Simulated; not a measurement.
## Nudged elastic band, with input and output: SiNH₇S

System: SiNH₇S.
Method: RKS LDA/6-31G*.

It belongs to a series of runs on one base structure; here: band between the two ends. Figures and captions count atoms from 1; the log counts them from 0 in places.

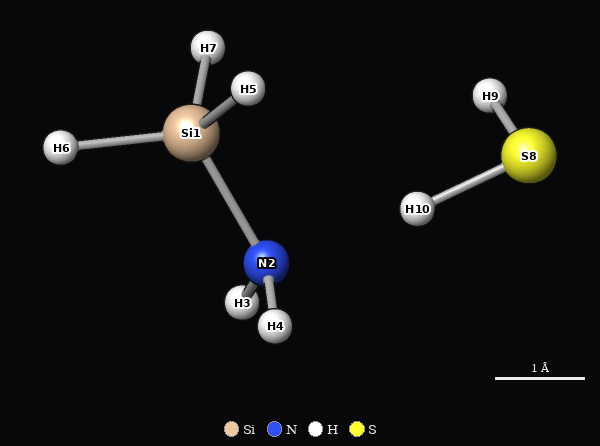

Fig. 1: The starting structure (ball-and-stick view, seen at a tilt; atoms are numbered from 1 in the order of the input).

Input:
```yaml
crystal:
  periodic: [false, false, false]
  atoms:
    - { symbol: Si, position_ang: [-0.140566, 0.345025, 0.101012] }
    - { symbol: "N", position_ang: [0.060197, -0.069738, 1.791903] }
    - { symbol: H, position_ang: [-0.790356, -0.27935, 2.324662] }
    - { symbol: H, position_ang: [0.666554, 0.543564, 2.346685] }
    - { symbol: H, position_ang: [1.232612, 0.504832, -0.470825] }
    - { symbol: H, position_ang: [-0.925606, 1.603676, -0.163474] }
    - { symbol: H, position_ang: [-0.861398, -0.80177, -0.539415] }
    - { symbol: S, position_ang: [1.674633, -2.857555, 1.473501] }
    - { symbol: H, position_ang: [0.56449, -3.44187, 0.941421] }
    - { symbol: H, position_ang: [0.99044, -1.642413, 1.688132] }
basis:
  gaussian: { orbitals: "6-31G*" }
hamiltonian:
  xc: lda
neb:
  order_check: false
  images: 7
  f_tol: 0.03
  max_iterations: 60
  final_atoms:
    - { symbol: Si, position_ang: [0.3145801, -0.21542986, -0.86800746] }
    - { symbol: "N", position_ang: [0.1014641, -0.8926911, 2.8256686] }
    - { symbol: H, position_ang: [-0.35503381, -1.62282243, 3.3850739] }
    - { symbol: H, position_ang: [-0.56401436, -0.12033261, 2.70122398] }
    - { symbol: H, position_ang: [0.92093447, -0.08396362, -2.23405934] }
    - { symbol: H, position_ang: [0.64168484, 1.0349437, -0.08560759] }
    - { symbol: H, position_ang: [-1.18442472, -0.21491991, -1.03717026] }
    - { symbol: S, position_ang: [1.07980352, -1.94581439, 0.07513952] }
    - { symbol: H, position_ang: [0.60873812, -1.49731057, 1.37862425] }
    - { symbol: H, position_ang: [0.90726773, -0.5372582, 3.35271639] }
  initial_path:
    images:
      - { positions_ang: [[-0.140566, 0.345025, 0.101012], [0.060197, -0.069738, 1.791903], [-0.790356, -0.27935, 2.324662], [0.666554, 0.543564, 2.346685], [1.232612, 0.504832, -0.470825], [-0.925606, 1.603676, -0.163474], [-0.861398, -0.80177, -0.539415], [1.674633, -2.857555, 1.473501], [0.56449, -3.44187, 0.941421], [0.99044, -1.642413, 1.688132]] }
      - { positions_ang: [[-0.10837242, 0.26330577, 0.07953108], [0.04768718, -0.05875007, 1.89006037], [-0.80787954, -0.28728956, 2.42292112], [0.72278736, 0.46719165, 2.43778749], [1.26446175, 0.38693636, -0.47432117], [-0.87137354, 1.5068852, -0.23258472], [-0.82106441, -0.89277285, -0.52662349], [1.57770663, -2.62865131, 1.2896639], [0.54960647, -3.35530756, 0.85743337], [0.91744053, -1.49714664, 1.74973406]] }
      - { positions_ang: [[-0.07617884, 0.18158655, 0.05805015], [0.03517736, -0.04776215, 1.98821774], [-0.82540309, -0.29522911, 2.52118024], [0.77902072, 0.3908193, 2.52888998], [1.2963115, 0.26904071, -0.47781734], [-0.81714108, 1.41009441, -0.30169545], [-0.78073081, -0.9837757, -0.51383197], [1.48078026, -2.39974761, 1.1058268], [0.53472295, -3.26874512, 0.77344574], [0.84444105, -1.35188028, 1.81133612]] }
      - { positions_ang: [[-0.04398527, 0.09986732, 0.03656923], [0.02266754, -0.03677422, 2.0863751], [-0.84292663, -0.30316867, 2.61943936], [0.83525407, 0.31444695, 2.61999246], [1.32816125, 0.15114507, -0.48131352], [-0.76290863, 1.31330361, -0.37080617], [-0.74039722, -1.07477855, -0.50104046], [1.38385389, -2.17084392, 0.92198969], [0.51983942, -3.18218268, 0.68945812], [0.77144158, -1.20661392, 1.87293818]] }
      - { positions_ang: [[-0.01179169, 0.0181481, 0.0150883], [0.01015772, -0.02578629, 2.18453247], [-0.86045017, -0.31110823, 2.71769848], [0.89148743, 0.23807461, 2.71109495], [1.360011, 0.03324943, -0.48480969], [-0.70867617, 1.21651281, -0.4399169], [-0.70006363, -1.16578139, -0.48824895], [1.28692751, -1.94194023, 0.73815259], [0.50495589, -3.09562024, 0.60547049], [0.6984421, -1.06134756, 1.93454024]] }
      - { positions_ang: [[0.06980126, -0.04024639, -0.20568564], [0.03298431, -0.24251249, 2.3448165], [-0.73409608, -0.63903678, 2.88454233], [0.52761198, 0.1484728, 2.70862721], [1.25024187, 0.00394616, -0.9221221], [-0.37108592, 1.17112053, -0.35133957], [-0.8211539, -0.92806602, -0.62547927], [1.23514651, -1.94290877, 0.57239932], [0.53090145, -2.69604282, 0.79875893], [0.75064851, -0.93032522, 2.28908428]] }
      - { positions_ang: [[0.1513942, -0.09864088, -0.42645958], [0.05581091, -0.4592387, 2.50510054], [-0.60774199, -0.96696533, 3.05138619], [0.16373654, 0.058871, 2.70615947], [1.14047274, -0.0253571, -1.35943451], [-0.03349567, 1.12572826, -0.26276224], [-0.94224417, -0.69035065, -0.7627096], [1.18336552, -1.94387731, 0.40664606], [0.55684701, -2.29646541, 0.99204737], [0.80285492, -0.79930288, 2.64362832]] }
      - { positions_ang: [[0.23298715, -0.15703537, -0.64723352], [0.07863751, -0.6759649, 2.66538457], [-0.4813879, -1.29489388, 3.21823005], [-0.20013891, -0.0307308, 2.70369172], [1.03070361, -0.05466036, -1.79674693], [0.30409459, 1.08033598, -0.17418491], [-1.06333445, -0.45263528, -0.89993993], [1.13158452, -1.94484585, 0.24089279], [0.58279256, -1.89688799, 1.18533581], [0.85506133, -0.66828054, 2.99817236]] }
      - { positions_ang: [[0.3145801, -0.21542986, -0.86800746], [0.1014641, -0.8926911, 2.8256686], [-0.35503381, -1.62282243, 3.3850739], [-0.56401436, -0.12033261, 2.70122398], [0.92093447, -0.08396362, -2.23405934], [0.64168484, 1.0349437, -0.08560759], [-1.18442472, -0.21491991, -1.03717026], [1.07980352, -1.94581439, 0.07513952], [0.60873812, -1.49731057, 1.37862425], [0.90726773, -0.5372582, 3.35271639]] }
```

Hardware: 1 thread of Arm Neoverse V2, 24 GiB of memory available, shared host.

Command:
```bash
dft run input.yaml --threads 1 --pin off --max-ram 2048MiB --backend cpu --events-out ev --progress --plain --runs-dir out
```

Output:
```
Engine: dft, aarch64-unknown-linux-gnu
Functional definition: SPW92
  exchange = slater_x
  correlation = pw_c
920 factors; their error is unknown
mean field evaluation 1: about -20225.8750 eV, gradient 5.9e1 eV
mean field evaluation 2: about -20204.1531 eV, gradient 1.1e2 eV
mean field evaluation 4: about -20232.9703 eV, gradient 6.2e0 eV
mean field evaluation 8: about -20233.0862 eV, gradient 5.8e-2 eV
mean field evaluation 16: about -20233.0293 eV, gradient 1.3e-5 eV
mean field -20233.02929409 eV, -743.5501121181 hartree, gradient 1.3e-5 eV, S^2 0.000000; 0 other end points of the search recorded, 0 dependent functions left out
the calculation of the forces begins
reference -20233.02932860 eV, -743.5501133863 hartree; 22, 22 occupied and 45, 45 virtual orbitals, 920 factors
920 factors; their error is unknown
mean field evaluation 32: about -20233.4147 eV, gradient 7.7e-6 eV
mean field -20233.41472434 eV, -743.5642764184 hartree, gradient 7.7e-6 eV, S^2 0.000000; 0 other end points of the search recorded, 0 dependent functions left out
[... from here on the field's lines of each further geometry are left out, up to the last ...]
NEB iter   1: max|band force component| = 1.025e2 eV/Å  barrier→ = 24.1061 eV  barrier← = 24.4916 eV  Δτ_max = 0.2000 Å  (229 SCF iters)
NEB iter   2: max|band force component| = 2.965e1 eV/Å  barrier→ = 6.2065 eV  barrier← = 6.5920 eV  Δτ_max = 0.2000 Å  (210 SCF iters)
NEB iter   3: max|band force component| = 1.708e1 eV/Å  barrier→ = 2.5612 eV  barrier← = 2.9466 eV  Δτ_max = 0.1980 Å  (209 SCF iters)
NEB iter   4: max|band force component| = 6.384e0 eV/Å  barrier→ = 1.3411 eV  barrier← = 1.7265 eV  Δτ_max = 0.2000 Å  (215 SCF iters)
NEB iter   5: max|band force component| = 2.778e0 eV/Å  barrier→ = 1.1307 eV  barrier← = 1.5161 eV  Δτ_max = 0.2000 Å  (197 SCF iters)
NEB iter   6: max|band force component| = 2.820e0 eV/Å  barrier→ = 0.9129 eV  barrier← = 1.2983 eV  Δτ_max = 0.1011 Å  (192 SCF iters)
NEB iter   7: max|band force component| = 2.415e0 eV/Å  barrier→ = 0.8347 eV  barrier← = 1.2201 eV  Δτ_max = 0.1022 Å  (189 SCF iters)
NEB iter   8: max|band force component| = 8.260e-1 eV/Å  barrier→ = 0.7273 eV  barrier← = 1.1127 eV  Δτ_max = 0.2000 Å  (187 SCF iters)
NEB iter   9: max|band force component| = 2.121e0 eV/Å  barrier→ = 0.6953 eV  barrier← = 1.0807 eV  Δτ_max = 0.1017 Å  (190 SCF iters)
NEB iter  10: max|band force component| = 6.619e-1 eV/Å  barrier→ = 0.5339 eV  barrier← = 0.9193 eV  Δτ_max = 0.2000 Å  (186 SCF iters)
NEB iter  11: max|band force component| = 8.911e-1 eV/Å  barrier→ = 0.4537 eV  barrier← = 0.8392 eV  Δτ_max = 0.1003 Å  (193 SCF iters)
NEB iter  12: max|band force component| = 6.612e-1 eV/Å  barrier→ = 0.3981 eV  barrier← = 0.7835 eV  Δτ_max = 0.1020 Å  (188 SCF iters)
NEB iter  13: max|band force component| = 9.729e-1 eV/Å  barrier→ = 0.3985 eV  barrier← = 0.7840 eV  Δτ_max = 0.0502 Å  (187 SCF iters)
NEB iter  14: max|band force component| = 3.234e-1 eV/Å  barrier→ = 0.3711 eV  barrier← = 0.7565 eV  CI = image 2  Δτ_max = 0.1009 Å  (193 SCF iters)
NEB iter  15: max|band force component| = 2.587e-1 eV/Å  barrier→ = 0.4043 eV  barrier← = 0.7898 eV  CI = image 2  Δτ_max = 0.1005 Å  (191 SCF iters)
NEB iter  16: max|band force component| = 3.132e-1 eV/Å  barrier→ = 0.4455 eV  barrier← = 0.8309 eV  CI = image 2  Δτ_max = 0.0503 Å  (190 SCF iters)
NEB iter  17: max|band force component| = 2.896e-1 eV/Å  barrier→ = 0.4491 eV  barrier← = 0.8345 eV  CI = image 2  Δτ_max = 0.0503 Å  (193 SCF iters)
NEB iter  18: max|band force component| = 3.747e-1 eV/Å  barrier→ = 0.4633 eV  barrier← = 0.8488 eV  CI = image 2  Δτ_max = 0.0502 Å  (193 SCF iters)
NEB iter  19: max|band force component| = 3.864e-1 eV/Å  barrier→ = 0.4611 eV  barrier← = 0.8466 eV  CI = image 2  Δτ_max = 0.0506 Å  (192 SCF iters)
NEB iter  20: max|band force component| = 1.743e-1 eV/Å  barrier→ = 0.4477 eV  barrier← = 0.8332 eV  CI = image 2  Δτ_max = 0.1005 Å  (195 SCF iters)
NEB iter  21: max|band force component| = 1.735e-1 eV/Å  barrier→ = 0.4447 eV  barrier← = 0.8301 eV  CI = image 2  Δτ_max = 0.0945 Å  (191 SCF iters)
NEB iter  22: max|band force component| = 1.542e-1 eV/Å  barrier→ = 0.4406 eV  barrier← = 0.8260 eV  CI = image 2  Δτ_max = 0.0947 Å  (191 SCF iters)
NEB iter  23: max|band force component| = 2.342e-1 eV/Å  barrier→ = 0.4364 eV  barrier← = 0.8218 eV  CI = image 2  Δτ_max = 0.0363 Å  (186 SCF iters)
NEB iter  24: max|band force component| = 8.676e-2 eV/Å  barrier→ = 0.4359 eV  barrier← = 0.8213 eV  CI = image 2  Δτ_max = 0.0379 Å  (191 SCF iters)
NEB iter  25: max|band force component| = 5.538e-2 eV/Å  barrier→ = 0.4354 eV  barrier← = 0.8209 eV  CI = image 2  Δτ_max = 0.0475 Å  (189 SCF iters)
NEB iter  26: max|band force component| = 5.723e-2 eV/Å  barrier→ = 0.4352 eV  barrier← = 0.8206 eV  CI = image 2  Δτ_max = 0.0237 Å  (184 SCF iters)
NEB iter  27: max|band force component| = 7.952e-2 eV/Å  barrier→ = 0.4349 eV  barrier← = 0.8203 eV  CI = image 2  Δτ_max = 0.0118 Å  (180 SCF iters)
NEB iter  28: max|band force component| = 4.798e-2 eV/Å  barrier→ = 0.4347 eV  barrier← = 0.8202 eV  CI = image 2  Δτ_max = 0.0118 Å  (192 SCF iters)
the calculation of the forces begins
reference -20233.41778870 eV, -743.5643890315 hartree; 22, 22 occupied and 45, 45 virtual orbitals, 920 factors
920 factors; their error is unknown
mean field -20232.59464478 eV, -743.5341390505 hartree, gradient 1.0e-5 eV, S^2 0.000000; 1 other end points of the search recorded, 0 dependent functions left out
the calculation of the forces begins
reference -20232.59467657 eV, -743.5341402187 hartree; 22, 22 occupied and 45, 45 virtual orbitals, 920 factors
NEB iter  29: max|band force component| = 2.988e-2 eV/Å  barrier→ = 0.4346 eV  barrier← = 0.8201 eV  CI = image 2  Δτ_max = 0.0000 Å  (381 SCF iters)
```

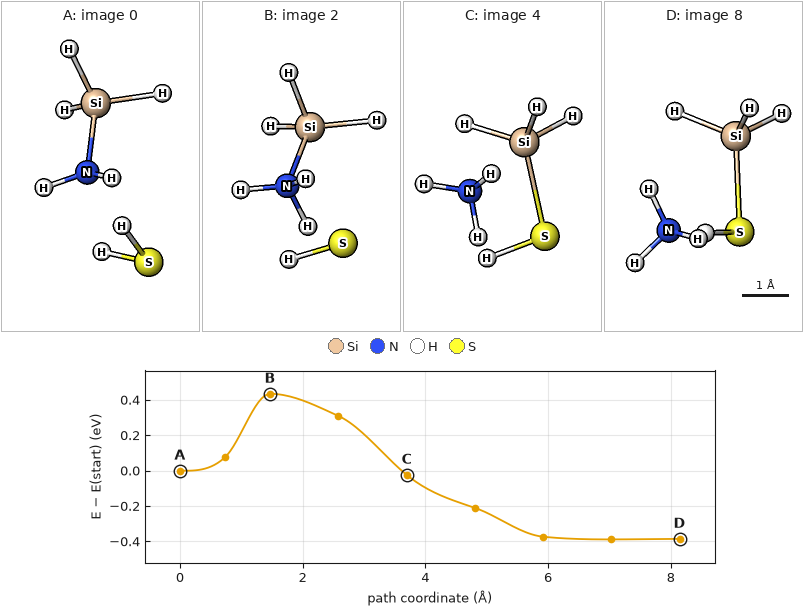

Fig. 2: Images of the last band (counted from 0; ball-and-stick, seen at a tilt) above the energy along the path; the line is a cubic interpolation that uses the forces. The highest image is number 2, 0.435 eV above the start and 0.820 eV above the end (the climbing image); the end lies 0.385 eV below the start. The path is 8.14 Å long. The band converged in 29 iterations.

```
Total energy: -20232.59467657 eV, -743.5341402187 hartree
Atom 0 at     0.064697    -0.029722     0.086505 Å, force    -0.011645    -0.017990     0.001672 eV/Å
Atom 1 at     0.127553    -0.180184     1.949389 Å, force     0.004051     0.000928    -0.003408 eV/Å
Atom 2 at    -0.799527    -0.354252     2.369556 Å, force    -0.000468     0.007181     0.001067 eV/Å
Atom 3 at     0.553088     0.636964     2.418146 Å, force    -0.000499     0.001230     0.003639 eV/Å
Atom 4 at     1.401837     0.270705    -0.494480 Å, force     0.004002    -0.001599     0.003580 eV/Å
Atom 5 at    -0.677342     1.299620     0.054887 Å, force     0.000375     0.003149    -0.000099 eV/Å
Atom 6 at    -0.874425    -0.989492    -0.558861 Å, force    -0.003274     0.004790    -0.004103 eV/Å
Atom 7 at     1.475875    -2.379975     0.783214 Å, force     0.011905     0.002339    -0.000693 eV/Å
Atom 8 at     0.412902    -3.221517     0.936989 Å, force    -0.002618     0.006120    -0.001528 eV/Å
Atom 9 at     0.786343    -1.147746     1.948257 Å, force    -0.001830    -0.006147    -0.000127 eV/Å
Dipole moment:    -0.698072     0.742061     0.618586 e Å
this run last wrote the band of iteration 29 to [file]
```

The last band as extended XYZ (Å, eV, eV/Å):
```
10
Properties=species:S:1:pos:R:3:forces:R:3 image=0 energy=-20233.02929
Si   -0.1406    0.3450    0.1010   -0.0049   0.0059   0.0110
N     0.0602   -0.0697    1.7919    0.0106  -0.0041  -0.0160
H    -0.7904   -0.2793    2.3247    0.0037  -0.0020   0.0029
H     0.6666    0.5436    2.3467   -0.0040   0.0003  -0.0006
H     1.2326    0.5048   -0.4708    0.0005  -0.0007   0.0028
H    -0.9256    1.6037   -0.1635    0.0007  -0.0005  -0.0047
H    -0.8614   -0.8018   -0.5394   -0.0003  -0.0006  -0.0008
S     1.6746   -2.8576    1.4735   -0.0247   0.0076  -0.0089
H     0.5645   -3.4419    0.9414    0.0187   0.0118   0.0100
H     0.9904   -1.6424    1.6881   -0.0003  -0.0177   0.0041
10
Properties=species:S:1:pos:R:3:forces:R:3 image=1 energy=-20232.95355
Si   -0.0539    0.1887    0.1379   -0.0672   0.1225   0.0279
N     0.0494   -0.0778    1.8826   -0.0342   0.0484  -0.0308
H    -0.8310   -0.3043    2.3573   -0.0142   0.0240  -0.0028
H     0.5485    0.6407    2.4186    0.0024  -0.0014   0.0035
H     1.3338    0.2756   -0.4132   -0.0400   0.0079   0.0444
H    -0.7809    1.4681   -0.1569   -0.0564   0.0939  -0.1035
H    -0.8263   -0.9486   -0.4564    0.0212   0.0287   0.0560
S     1.6163   -2.5909    1.0482    0.0727  -0.1156   0.1316
H     0.4322   -3.2575    0.9545    0.0075  -0.0200  -0.0004
H     0.9829   -1.4896    1.7210    0.1082  -0.1883  -0.1259
10
Properties=species:S:1:pos:R:3:forces:R:3 image=2 energy=-20232.59465
Si    0.0647   -0.0297    0.0865   -0.0116  -0.0180   0.0017
N     0.1276   -0.1802    1.9494    0.0041   0.0009  -0.0034
H    -0.7995   -0.3543    2.3696   -0.0005   0.0072   0.0011
H     0.5531    0.6370    2.4181   -0.0005   0.0012   0.0036
H     1.4018    0.2707   -0.4945    0.0040  -0.0016   0.0036
H    -0.6773    1.2996    0.0549    0.0004   0.0031  -0.0001
H    -0.8744   -0.9895   -0.5589   -0.0033   0.0048  -0.0041
S     1.4759   -2.3800    0.7832    0.0119   0.0023  -0.0007
H     0.4129   -3.2215    0.9370   -0.0026   0.0061  -0.0015
H     0.7863   -1.1477    1.9483   -0.0018  -0.0061  -0.0001
10
Properties=species:S:1:pos:R:3:forces:R:3 image=3 energy=-20232.71954
Si    0.2500   -0.2427    0.0225    0.0376  -0.0251  -0.0142
N     0.0540   -0.2902    2.0923   -0.0123  -0.0259   0.0340
H    -0.9257   -0.4083    2.3938   -0.0212   0.0077   0.0028
H     0.4068    0.5966    2.4838   -0.0267  -0.0066   0.0087
H     1.2683    0.1268   -1.0334   -0.0161  -0.0321  -0.0761
H    -0.2659    1.1894    0.2622    0.0577  -0.0207   0.0326
H    -0.9882   -0.8992   -0.5167   -0.0098   0.0025   0.0027
S     1.5089   -2.1457    0.4407   -0.0013   0.0405  -0.0571
H     0.5137   -2.9444    0.9367    0.0185   0.0413   0.0004
H     0.6491   -1.0779    2.4118   -0.0262   0.0183   0.0662
10
Properties=species:S:1:pos:R:3:forces:R:3 image=4 energy=-20233.05273
Si    0.3240   -0.2860   -0.1697    0.0162  -0.0222  -0.0519
N    -0.0915   -0.3952    2.1984   -0.0165  -0.0474   0.0531
H    -1.0493   -0.5301    2.5463   -0.0444  -0.0182   0.0349
H     0.2278    0.5338    2.5039   -0.0709  -0.0182   0.0058
H     0.9358   -0.0532   -1.5342   -0.0810  -0.0491  -0.1298
H     0.3356    1.1318    0.3455    0.1756  -0.0109   0.0241
H    -1.0816   -0.7547   -0.3988   -0.0193   0.0460   0.0210
S     1.6185   -1.9867    0.2944    0.0412   0.0455  -0.0409
H     0.7220   -2.6709    1.0659    0.0521   0.0824   0.0289
H     0.5297   -1.0844    2.6421   -0.0529  -0.0078   0.0549
10
Properties=species:S:1:pos:R:3:forces:R:3 image=5 energy=-20233.23930
Si    0.3393   -0.3256   -0.4201    0.0189  -0.0044  -0.0452
N    -0.0841   -0.5838    2.3901   -0.0275  -0.0236   0.0334
H    -1.0881   -0.6433    2.5996   -0.0123  -0.0143  -0.0094
H     0.1739    0.4095    2.4490    0.0026  -0.0238  -0.0067
H     0.6453   -0.0544   -1.8675   -0.0292   0.0017  -0.0395
H     0.6692    0.9535    0.3016    0.0435  -0.0296  -0.0005
H    -1.1310   -0.6019   -0.3050   -0.0007   0.0225   0.0095
S     1.5596   -2.0306   -0.0186   -0.0134  -0.0016  -0.0301
H     0.9747   -2.1582    1.2114    0.0348   0.0655   0.0250
H     0.4124   -1.0608    3.1531   -0.0168   0.0075   0.0636
10
Properties=species:S:1:pos:R:3:forces:R:3 image=6 energy=-20233.40244
Si    0.2941   -0.3050   -0.7020    0.0026   0.0056  -0.0178
N     0.0921   -0.8066    2.6597    0.0071  -0.0052   0.0082
H    -0.9163   -0.9989    2.6857    0.0046  -0.0139   0.0029
H     0.2169    0.2079    2.5513    0.0056  -0.0085   0.0053
H     0.6120   -0.1034   -2.1523    0.0024  -0.0024  -0.0128
H     0.5850    0.9888    0.0247    0.0030  -0.0004  -0.0080
H    -1.1959   -0.5063   -0.5721   -0.0026   0.0007  -0.0154
S     1.4186   -1.9170    0.0752   -0.0149   0.0060   0.0029
H     0.8644   -1.5681    1.3645   -0.0076   0.0211   0.0174
H     0.5001   -1.0870    3.5588   -0.0002  -0.0029   0.0172
10
Properties=species:S:1:pos:R:3:forces:R:3 image=7 energy=-20233.41776
Si    0.2311   -0.2974   -0.8495    0.0005   0.0007  -0.0002
N     0.1777   -0.8237    2.8011   -0.0008  -0.0021  -0.0009
H    -0.6955   -1.2426    3.1414   -0.0002   0.0010   0.0001
H     0.0186    0.1796    2.6482    0.0006   0.0005  -0.0013
H     0.9282    0.0291   -2.1374    0.0007  -0.0001   0.0000
H     0.2907    0.9245    0.0392    0.0003   0.0001   0.0019
H    -1.2279   -0.4989   -1.1711   -0.0003  -0.0019   0.0007
S     1.1639   -1.9430    0.0954   -0.0007   0.0005  -0.0038
H     0.6879   -1.4928    1.4001   -0.0005   0.0004   0.0038
H     0.8964   -0.9304    3.5264    0.0003   0.0008  -0.0004
10
Properties=species:S:1:pos:R:3:forces:R:3 image=8 energy=-20233.41472
Si    0.3146   -0.2154   -0.8680   -0.0026   0.0221  -0.0001
N     0.1015   -0.8927    2.8257   -0.0176  -0.0010   0.0041
H    -0.3550   -1.6228    3.3851    0.0006  -0.0004  -0.0073
H    -0.5640   -0.1203    2.7012   -0.0001  -0.0025  -0.0048
H     0.9209   -0.0840   -2.2341   -0.0034  -0.0010   0.0041
H     0.6417    1.0349   -0.0856   -0.0013  -0.0112  -0.0105
H    -1.1844   -0.2149   -1.0372    0.0031  -0.0007   0.0006
S     1.0798   -1.9458    0.0751    0.0028  -0.0044   0.0122
H     0.6087   -1.4973    1.3786    0.0016  -0.0028  -0.0038
H     0.9073   -0.5373    3.3527    0.0169   0.0020   0.0056
```

Summary:

| quantity | value |
| --- | --- |
| outcome | converged |
| highest image above the start | 0.435 eV |
| highest image above the end | 0.820 eV |
| wall time | 4.2 min |
| peak memory | 0.1 GiB |

Notes:

Whether the highest image is a saddle point, and of what order, was not checked.
